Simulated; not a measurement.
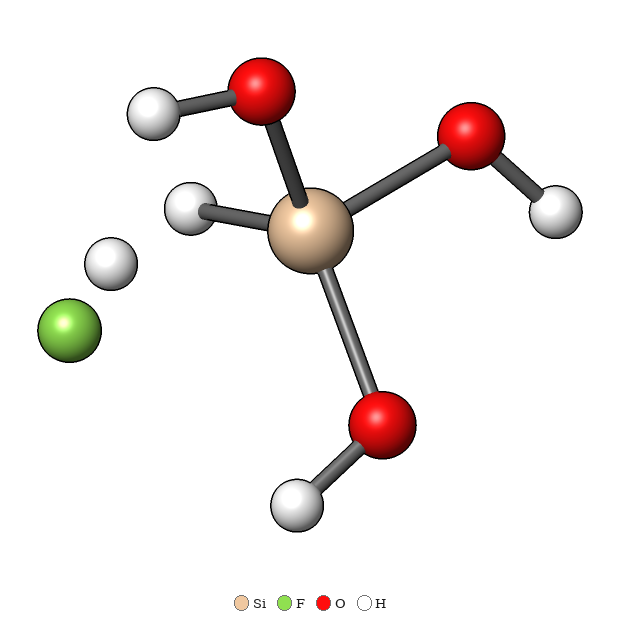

Sticks follow a distance rule. Harmonic vibrations computed with RKS PBE0-D4/def2-TZVP at a stationary point of the same level.

> Minimum or transition state?

A first-order saddle point: one imaginary frequency, 872i cm⁻¹.

> How many vibrational modes are there, and where do they lie?

24 modes: 872i, 186, 233, 271, 348, 354, 397, 456, 474, 512, 566, 824, 854, 889, 910, 1035, 1055, 1156, 1161, 1801, 2269, 3904, 3910, 3926 cm⁻¹.

Cost: the PBE0-D4/def2-TZVP vibrational analysis behind this (10 atoms in its input) took 93 s on 4 threads of Arm Neoverse V2. The host was shared, and the program was a development build.
